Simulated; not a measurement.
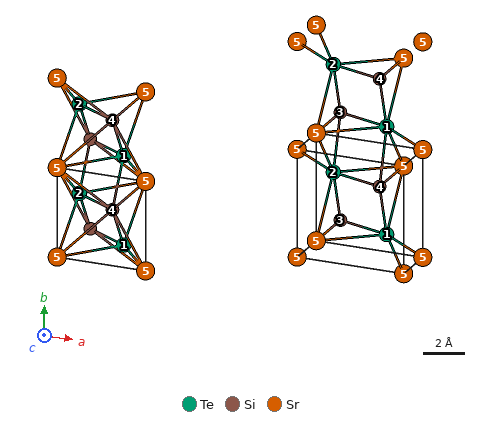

Two geometries of a crystal of SrSi$_{2}$Te$_{2}$ (a generated structure, set up in I4/mmm), drawn at one scale. One is the start of a relaxation, the other its converged end. The picture is a ball-and-stick view of the cell of the calculation, repeated 1 × 2 × 1 with one cell outlined, seen along the c axis.

Level of theory: DFT, PAW plane waves, PBE. Settings: plane-wave cutoff 420 eV; k-point mesh 6 × 6 × 6; occupations gaussian; smearing width 0.0288 eV; no spin polarisation; cell and atoms relaxed; force threshold 0.03 eV/Å; at most 60 steps.

Question: Which geometry has the lower energy?

Answer: The right one is the relaxed one. The start is a swapped structure. The largest moves relative to the cell, 0.19 Å, are those of Si3 and Si4. Si4 goes along [1 1 −2]. Sr and Te stay in place. The volume changes by +12.0 %, with a = b 4.751 → 5.721 Å (+20.4 %), c 6.497 → 5.900 Å (−9.2 %), α 68.6° → 61.0°, β 68.6° → 61.0°. Near-neighbour distances that change, for instance: Si3–Sr5 4.171 → 3.034 Å, Te1–Te2 3.360 → 4.046 Å, Si3–Sr5 (another image) 3.636 → 4.238 Å, Si3–Si4 2.781 → 2.522 Å. Bond angles that change, for instance: Te1–Si3–Te1 119.3° → 145.6°, Te1–Si3–Si4 120.3° → 107.2°, Te1–Si3–Te2 75.2° → 85.0°. The space group stays I4/mmm (No. 139). After 10 accepted moves (13 points after the start) the energy has fallen by 418 meV per atom. Largest force component: 0.53 eV/Å at the start, 0.0035 eV/Å at the end. Pressure: 7.00 GPa at the start and −0.01 GPa at the end. The line search rejected the trial step at point 6 of the run. The SCF was repeated twice at an unchanged geometry on a basis and grid sized afresh for the cell, which shifted the energy by 10.4 meV per atom at most. The run took 83 s on 2 threads of Arm Neoverse V1 (shared host), peak memory 0.48 GiB.
